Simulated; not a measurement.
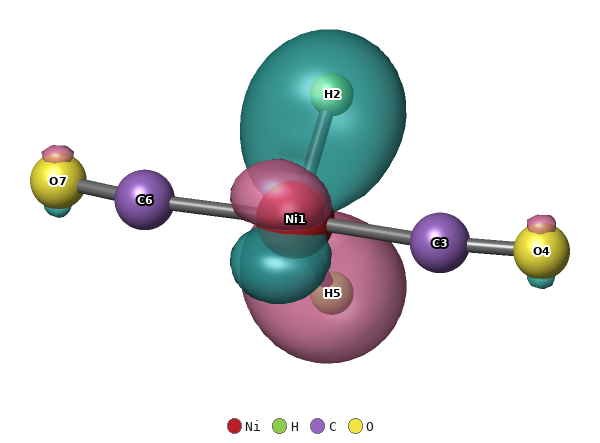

Figure. C$_{2}$H$_{2}$NiO$_{2}$ (trans-NiH2(CO)2) (triplet). The HOMO (β) at ±0.15 Å⁻³ᐟ² (teal and pink are the two phases), seen at a tilt.

Geometry: PBE-D4/def2-SVP.

The calculation used UKS PBE0-D4/def2-TZVP.

```xyz
7

Ni    0.0076   -0.0004   -0.2936
H     1.1372    0.0054    0.7144
C     0.0030    1.7896   -0.3737
O    -0.0067    2.9298   -0.1736
H    -1.1748   -0.0033    0.6522
C     0.0169   -1.7910   -0.3660
O     0.0167   -2.9302   -0.1597
```

Q: Where does this orbital lie, and at what energy?

A: Its weight (Hirshfeld) is mainly on Ni1 (about 55 %), H2 (about 20 %) and H5 (about 20 %). Its energy is −9.23 eV.

The PBE0-D4/def2-TZVP single point behind this (7 atoms in its input) took 12 s of wall time on 2 threads of Intel Xeon Platinum 8375C. The host was shared, so the time is rough. The program was a development build.
